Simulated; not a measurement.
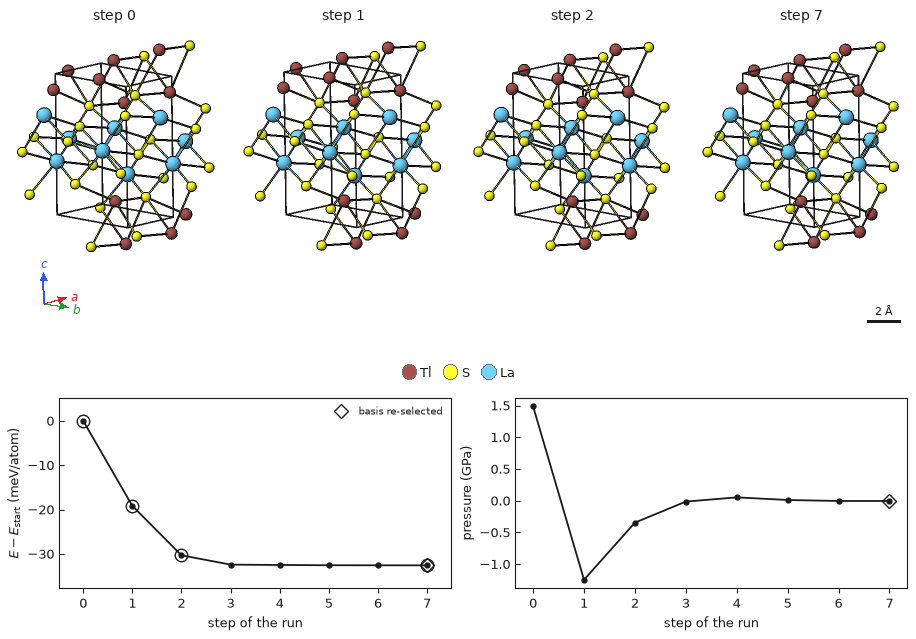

Frames of a relaxation of crystalline LaTlS2 (a generated structure, set up in P1), marked on the history of the run. Style: ball-and-stick. Shown: the cell of the calculation, from a free direction.

Case: shaken.

The calculation used DFT, PBEsol, plane waves, PAW.

Input
```yaml
crystal:
  lattice:
    - [4.1950713309, 0.0156182162, 0.0126295828]
    - [0.0219517022, 5.92969843, -0.0475437332]
    - [0.026844275, -0.0718983925, 8.9460567616]
  atoms:
    - { symbol: Tl, position: [-0.0293899146, -0.0097215982, 0.8860291826] }
    - { symbol: S, position: [0.0012907914, 0.4774519079, 0.8152701359] }
    - { symbol: Tl, position: [0.5129750853, 0.4978636781, 0.1020376887] }
    - { symbol: S, position: [0.4833450603, -0.0499648723, 0.1762165114] }
    - { symbol: La, position: [0.0092881036, 9.48301e-05, 0.3787825819] }
    - { symbol: S, position: [0.0066279597, 0.5134270509, 0.3987471566] }
    - { symbol: La, position: [0.5211016969, 0.495154608, 0.6208571178] }
    - { symbol: S, position: [0.5198531025, -0.0019223463, 0.5870502352] }
kpoints:
  mp_grid: { grid: [4, 4, 2] }
hamiltonian:
  xc: pbesol
scf:
  occupations: { method: fermi_dirac, width: 0.05 }
relax:
  f_tol: 0.01
  cell: {}
  max_steps: 120
```

Command:
```bash
dft run input.yaml --threads 4 --pin off --max-ram 4608MiB --backend cpu --events-out ev --progress --plain --runs-dir out
```

### Describe the path.

Over 6 accepted moves (7 points after the start) the energy falls by 32.6 meV per atom. The largest force component goes from 0.72 to 0.00076 eV/Å. The pressure goes from 1.49 to 0.00 GPa. At 1 point the geometry stayed and the basis and grid were re-selected for the new cell (energy shift of less than 0.05 meV per atom at most each time). The atom that moves furthest relative to the cell is S4 (0.25 Å along [2 3 −1]). Largest moves by element: S 0.25 Å, Tl 0.15 Å, La 0.11 Å. Cell: a 4.195 → 4.214 Å (+0.4 %), b 5.930 → 5.916 Å (−0.2 %), c 8.946 → 8.971 Å (+0.3 %), α 90.9° → 90.3°, β 89.7° → 90.0°, γ 89.6° → 90.0°. Volume +0.5 %. Some distances before and after: Tl3–S4 3.329 → 3.028 Å, Tl3–S4 (another image) 2.754 → 3.007 Å, Tl1–S4 3.392 → 3.235 Å, La5–S8 2.765 → 2.917 Å. Among the angles between lasting bonds that change: Tl3–S4–La5 106.6° → 97.6°, S4–La5–S6 86.4° → 93.3°, S4–La5–S6 87.2° → 93.2°. The space group (tolerance 0.01 Å) goes from P1 (No. 1) to P2_1/m (No. 11). Energy changes below include the shifts from bases selected anew. From step 0 to 1: La5 moves most (0.20 Å), volume +2.6 %, energy −19.2 meV per atom. From step 1 to 2: La5 moves most (0.07 Å), volume −1.5 %, energy −11.1 meV per atom. From step 2 to 7: S4 moves most (0.12 Å), volume −0.5 %, energy −2.3 meV per atom.

```tsv
step	E − E(0), meV/atom	largest force component, eV/Å	pressure, GPa	volume, Å³/atom	note
0	0.00	0.7154	1.49	27.815	
1	-19.17	0.4245	-1.25	28.524	
2	-30.31	0.1576	-0.35	28.087	
3	-32.41	0.0351	-0.01	27.959	
4	-32.49	0.0279	0.05	27.897	
5	-32.55	0.0166	0.01	27.949	
6	-32.56	0.0008	0.00	27.952	
7	-32.57	0.0008	0.00	27.952	same geometry, new basis
```

The PBEsol relaxation behind this (8 atoms in its input) took 37 s of wall time on 4 threads of Arm Neoverse V1, with a peak memory of 0.61 GiB. The host was shared with other jobs. The program was a development build.
